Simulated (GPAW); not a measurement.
# ZrS₂: electron bands

A single layer of ZrS₂ with a hexagonal cell, 2.9 Å from its lowest to its highest nuclei; a = 3.596 Å in the plane. The bands below were computed with LDA in GPAW (a plane-wave cutoff of 450 eV). Dots are the computed points. Zero is the top of the valence band.

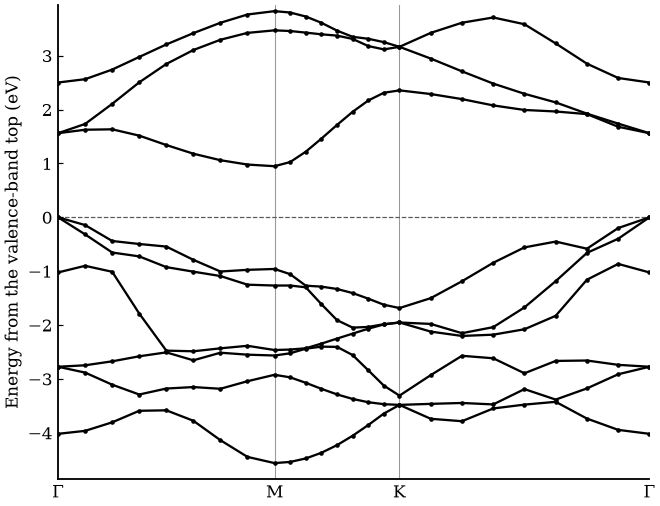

On the lines shown, the highest filled state is at Γ, the lowest empty one at M. That makes an indirect gap of 0.95 eV. Vertical transitions start at 1.56 eV, at Γ. The uppermost set of filled bands, six in number, spans 4.6 eV on these lines. LDA as a rule gives too small a gap, so the measured one is probably larger.

```
point  highest filled (eV)  lowest empty (eV)  difference (eV)
    Γ                 0.00               1.56             1.56
    M                −0.96               0.95             1.91
    K                −1.68               2.36             4.04
```

Wall times in the study that this comes from, which may hold more runs than are used here (GPAW, LDA, ZrS2, 3 atoms, cutoff 450 eV), all on 4 MPI ranks of Arm Neoverse V1, shared host:

| run | k-mesh | wall time |
| --- | --- | --- |
| SCF | 12×12×1 | 9 s |
| bands | – | 12 s |

Each time is that of one step. Some steps read the files of earlier runs, which need not all be listed here.
